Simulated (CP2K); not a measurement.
# C3H8F2Si (SMILES CC[Si](C)(F)F) at MNDOD

Aim: the energy difference between two shapes of C3H8F2Si at MNDOD, from 2 runs. 

The calculation is run with CP2K 2026.2.

1 further run of the same task is left out (it didn't finish).

### 1 The system as given

C3H8F2Si has 14 atoms, charge 0, and is taken as a singlet. As SMILES, `CC[Si](C)(F)F`. The shape comes from a force field and isn't a relaxed structure. This is one conformer, not always the lowest.

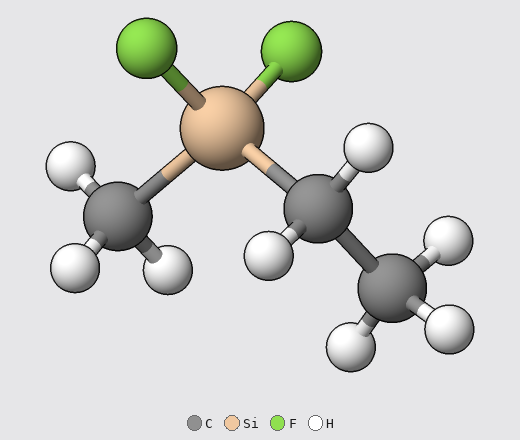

The structure, seen from a chosen angle (carbon grey, silicon light orange, fluorine green, hydrogen white).

### 2 Energy and gradient at MNDOD

qs.inp

```
&GLOBAL
    PROJECT qs
    RUN_TYPE ENERGY_FORCE
    PRINT_LEVEL MEDIUM
&END

&FORCE_EVAL
    METHOD QUICKSTEP
    &DFT
        CHARGE 0
        MULTIPLICITY 1
        &QS
            METHOD MNDOD
            EPS_DEFAULT 1.0E-10
            &SE
                &COULOMB
                    CUTOFF [angstrom] 50
                    RC_RANGE [angstrom] 0
                &END
                &EXCHANGE
                    CUTOFF [angstrom] 50
                    RC_RANGE [angstrom] 0
                &END
            &END
        &END
        &POISSON
            PERIODIC NONE
            POISSON_SOLVER ANALYTIC
        &END
        &SCF
            SCF_GUESS ATOMIC
            EPS_SCF 1.0E-07
            MAX_SCF 150
            ADDED_MOS 4
            &DIAGONALIZATION
                ALGORITHM STANDARD
            &END
            &MIXING
                METHOD DIRECT_P_MIXING
                ALPHA 0.4
            &END
        &END
        &PRINT
            &MOMENTS
                PERIODIC F
                REFERENCE COM
                MAX_MOMENT 1
            &END
            &MO ON
                ENERGIES T
                OCCUPATION_NUMBERS T
                NDIGITS 6
                &EACH
                    QS_SCF 0
                &END
                ADD_LAST NUMERIC
            &END
            &HIRSHFELD OFF
            &END
        &END
    &END
    &SUBSYS
        &CELL
            ABC [angstrom] 16.2 16 16.2
            PERIODIC NONE
        &END
        &COORD
            UNIT bohr
            C     -2.6471284     0.1823586    -2.1478627
            C     -0.5720201     1.8649707    -1.1776773
            Si     0.8883603     0.7309461     1.7706734
            C      2.5267528    -2.4092118     1.4711518
            F      3.1091664     2.6924818     2.5550987
            F     -1.1559455     0.6636718     3.9710705
            H     -4.2256166     0.1428633    -0.7823466
            H     -3.4334434     1.1351585    -3.9132449
            H     -2.1106351    -1.6245975    -2.5369573
            H      0.8896831     2.0067002    -2.6042316
            H     -1.2785887     3.7962708    -0.8188183
            H      1.0062792    -3.8389786     1.0202631
            H      3.1932592    -2.9714054     3.2138572
            H      3.7849325    -2.4264083     0.0334482
        &END
        &TOPOLOGY
            &CENTER_COORDINATES
            &END
        &END
    &END
    &PRINT
        &FORCES ON
        &END
    &END
&END
```

Command:

```
$ OMP_NUM_THREADS=1 cp2k.psmp qs.inp > qs.out
```

Standard output:

```text
CP2K| version string:                                       CP2K version 2026.2
[...]
 GLOBAL| Method name                                                        CP2K
[...]
 GLOBAL| Run type                                                   ENERGY_FORCE
[...]
                             - Atoms:                                         14
[...]
                             - Spherical basis functions:                     37
[...]
 Number of electrons:                                                         38
[...]
     1 P_Mix/Diag. 0.40E+00    0.0     0.77156544       -46.9148325528 -4.69E+01
[...]
    16 DIIS/Diag.  0.48E-07    0.0     0.00000006       -56.8637489370 -1.42E-13
  *** SCF run converged in    16 steps ***
  Core-core repulsion energy [eV]:                           3346.25201857515776
  Core Hamiltonian energy [eV]:                             -2538.15279685570295
  Two-electron integral energy [eV]:                        -4710.88104313199710
  Electronic energy [eV]:                                   -4893.59331842170195
  Total energy [eV]:                                        -1547.34129984654373
  Atomic reference energy [eV]:                              1538.57627141406624
  Heat of formation [kcal/mol]:                              -202.12637342953894
[...]
 SE_DIPOLE| Moment [Debye]          0.40059849       0.85780837       1.31225179
 SE_DIPOLE| Derivative [a.u.]       0.00000000       0.00000000       0.00000000
 ENERGY| Total FORCE_EVAL ( QS ) energy [hartree]            -56.863748936962836
 FORCES| Atomic forces [hartree/bohr]
 FORCES|   Atom     x               y               z               |f|
 FORCES|      1 -4.70309859E-02  7.57880370E-02 -9.54772998E-03   8.97045112E-02
 FORCES|      2 -6.19737196E-04  2.62510560E-03  5.32987677E-03   5.97351152E-03
 FORCES|      3  3.49620599E-02 -3.70267933E-02 -6.11845179E-02   7.96044866E-02
 FORCES|      4 -1.01617870E-01  5.42368948E-03  1.53585240E-03   1.01774097E-01
 FORCES|      5  4.72382156E-02  4.95146954E-02  2.22394572E-02   7.19565669E-02
 FORCES|      6 -6.60111829E-02 -1.24053719E-03  7.67992636E-02   1.01277550E-01
 FORCES|      7 -9.78927509E-03 -2.99735091E-03  3.96837794E-03   1.09800748E-02
 FORCES|      8  3.33348551E-03 -1.30685479E-02  9.54414233E-03   1.65224007E-02
 FORCES|      9  2.17630422E-02 -7.29106907E-02 -1.96386490E-02   7.85829203E-02
 FORCES|     10  2.15180951E-02  5.51183304E-03 -2.34097069E-02   3.22710877E-02
 FORCES|     11 -7.23483518E-03  1.43016015E-02 -1.47403372E-03   1.60950745E-02
 FORCES|     12  2.27045583E-03 -2.45142777E-03 -3.32340654E-03   4.71269549E-03
 FORCES|     13  3.59799549E-02 -2.03250249E-02  6.15731190E-02   7.41546544E-02
[...]
```

Wall time 0.24 s (1 thread of Arm Neoverse V2, shared host).

### 3 The distorted shape, same level

mol.inp

```
&GLOBAL
 PROJECT mol
 RUN_TYPE ENERGY_FORCE
 PRINT_LEVEL MEDIUM
&END GLOBAL
&FORCE_EVAL
 METHOD Quickstep
 &DFT
  ! Quickstep
  &QS
   METHOD MNDOD
   EPS_DEFAULT 1.0E-10
   &SE
    &COULOMB
     CUTOFF [angstrom] 50
     RC_RANGE [angstrom] 0
    &END COULOMB
    &EXCHANGE
     CUTOFF [angstrom] 50
     RC_RANGE [angstrom] 0
    &END EXCHANGE
   &END SE
  &END QS
  &POISSON
   PERIODIC NONE
   POISSON_SOLVER ANALYTIC
  &END POISSON
  &SCF
   SCF_GUESS ATOMIC
   EPS_SCF 1.0E-07
   MAX_SCF 150
   ADDED_MOS 4
   &DIAGONALIZATION
    ALGORITHM STANDARD
   &END DIAGONALIZATION
   &MIXING
    METHOD DIRECT_P_MIXING
    ALPHA 0.4
   &END MIXING
  &END SCF
  ! extra output
  &PRINT
   &MOMENTS
    PERIODIC F
    REFERENCE COM
    MAX_MOMENT 1
   &END MOMENTS
   &MO ON
    ENERGIES T
    OCCUPATION_NUMBERS T
    NDIGITS 6
    &EACH
     QS_SCF 0
    &END EACH
    ADD_LAST NUMERIC
   &END MO
   &HIRSHFELD OFF
   &END HIRSHFELD
  &END PRINT
 &END DFT
 ! structure
 &SUBSYS
  &CELL
   ABC 16.3 16.1 16.3
   PERIODIC NONE
  &END CELL
  &COORD
   UNIT bohr
   C     -2.5897563     0.1891824    -2.2545623
   C     -0.6872556     1.9125427    -1.1886604
   Si     0.9216100     0.7742246     1.6210411
   C      2.4718544    -2.4010936     1.4494615
   F      3.0105567     2.7982724     2.6193248
   F     -1.2260297     0.5354633     4.0310617
   H     -4.2356832     0.1850873    -0.9033193
   H     -3.5267222     0.9725532    -4.0526405
   H     -2.1602385    -1.6139584    -2.5371709
   H      0.8473740     1.9980622    -2.6815440
   H     -1.2110121     3.7694480    -0.9527394
   H      0.8254815    -3.9463907     1.0600438
   H      3.2429949    -2.8211041     3.2402680
   H      3.8241840    -2.5342815     0.0101818
  &END COORD
  &TOPOLOGY
   &CENTER_COORDINATES
   &END CENTER_COORDINATES
  &END TOPOLOGY
 &END SUBSYS
 &PRINT
  &FORCES ON
  &END FORCES
 &END PRINT
&END FORCE_EVAL
```

Command:

```
$ OMP_NUM_THREADS=1 cp2k.psmp -i mol.inp -o mol.out
```

Standard output:

```text
CP2K| version string:                                       CP2K version 2026.2
[...]
 GLOBAL| Method name                                                        CP2K
[...]
 GLOBAL| Run type                                                   ENERGY_FORCE
[...]
                             - Atoms:                                         14
[...]
                             - Spherical basis functions:                     37
[...]
 Number of electrons:                                                         38
[...]
     1 P_Mix/Diag. 0.40E+00    0.0     0.77162577       -47.0674352189 -4.71E+01
[...]
    16 DIIS/Diag.  0.47E-07    0.0     0.00000004       -56.8590413037 -1.71E-13
  *** SCF run converged in    16 steps ***
  Core-core repulsion energy [eV]:                           3314.22047051006302
  Core Hamiltonian energy [eV]:                             -2539.51521216087804
  Two-electron integral energy [eV]:                        -4643.83691396143695
  Electronic energy [eV]:                                   -4861.43366914159651
  Total energy [eV]:                                        -1547.21319863153349
  Atomic reference energy [eV]:                              1538.57627141406624
  Heat of formation [kcal/mol]:                              -199.17228899941617
[...]
 SE_DIPOLE| Moment [Debye]         -0.30298045       0.77258670       2.22222136
 SE_DIPOLE| Derivative [a.u.]       0.00000000       0.00000000       0.00000000
 ENERGY| Total FORCE_EVAL ( QS ) energy [hartree]            -56.859041303728105
 FORCES| Atomic forces [hartree/bohr]
 FORCES|   Atom     x               y               z               |f|
 FORCES|      1 -1.03905771E-01  8.38489414E-02 -3.64551843E-03   1.33567751E-01
 FORCES|      2  6.58989260E-02 -3.67226722E-02 -3.77392810E-02   8.43532835E-02
 FORCES|      3 -3.21872676E-02 -4.64663242E-02  3.78740179E-02   6.80410223E-02
 FORCES|      4 -9.15183493E-02 -2.28214696E-02 -1.50270518E-02   9.55104183E-02
 FORCES|      5  3.80379974E-02  4.12619168E-02  1.77998640E-02   5.88750387E-02
 FORCES|      6  6.90493353E-03  3.88442665E-03 -6.14748958E-03   1.00278864E-02
 FORCES|      7 -4.21788324E-03 -3.56991336E-03 -1.16283694E-03   5.64685843E-03
 FORCES|      8  1.61116250E-02 -6.78819508E-03  1.32643321E-02   2.19455362E-02
 FORCES|      9  3.40147966E-02 -1.00101546E-01 -2.04729544E-02   1.07686896E-01
 FORCES|     10  6.04413260E-03  4.91509425E-03 -4.17390574E-03   8.83805292E-03
 FORCES|     11 -3.27539002E-02  7.26234464E-02  8.37826336E-03   8.01072921E-02
 FORCES|     12  3.96723501E-02  3.20642170E-02  7.21909432E-03   5.15181977E-02
 FORCES|     13  2.20840287E-02 -1.48532821E-02  4.09704986E-02   4.88559727E-02
[...]
```

Run time: 0.24 s. Hardware: 1 thread of Arm Neoverse V2, shared host.

### 4 Outcome

Level: MNDOD.

| quantity | value |
| --- | --- |
| first shape: total energy | -56.86375 Eh |
| first shape: dipole moment | 1.62 D |
| first shape: HOMO energy | -11.77 eV |
| first shape: LUMO energy | 1.67 eV |
| first shape: HOMO–LUMO gap | 13.44 eV |
| first shape: heat of formation at this unrelaxed shape | -202.1 kcal/mol |
| first shape: largest force on an atom | 5.233 eV/Å |
| distorted shape: total energy | -56.85904 Eh |
| distorted shape: dipole moment | 2.37 D |
| distorted shape: HOMO energy | -12.02 eV |
| distorted shape: LUMO energy | 1.44 eV |
| distorted shape: HOMO–LUMO gap | 13.46 eV |
| distorted shape: heat of formation at this unrelaxed shape | -199.2 kcal/mol |
| distorted shape: largest force on an atom | 6.868 eV/Å |
| energy change with the atoms displaced | 0.128 eV |

With the atoms displaced the energy rises by 0.13 eV (12.4 kJ/mol). The first shape isn't relaxed at this level, so the change isn't measured from a minimum. The largest force (first shape) is 5.23 eV/Å: the shape isn't a stationary point for this species at this level.
